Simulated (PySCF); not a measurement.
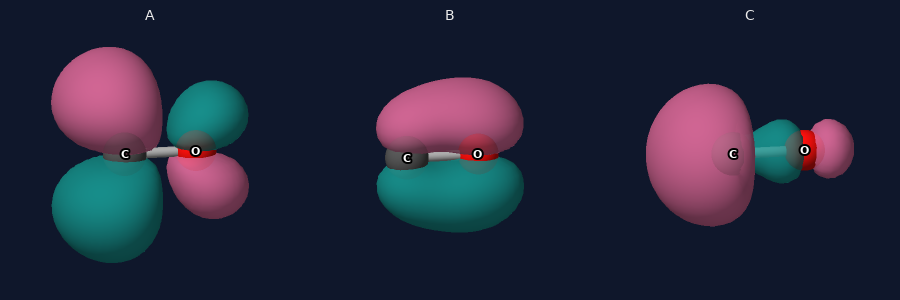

*CO. Three frontier orbitals, each drawn at the value that holds 80 % of its norm (teal and pink are the two phases), in no order; of a degenerate pair one member is drawn.*

The calculation used PBE0/cc-pVTZ(-PP), non-relativistic Hamiltonian with scalar-relativistic core potentials where named, at a bond length of 1.127 Å (PySCF).

Label each orbital by symmetry, say whether it is occupied, and order them by energy.

Orbital B: π, occupied, −13.44 eV; bonding, with no node between the atoms.
Orbital C: σ, occupied, −10.67 eV; mainly on C (90 %).
Orbital A: π, empty, −0.56 eV; mainly on C (80 %).
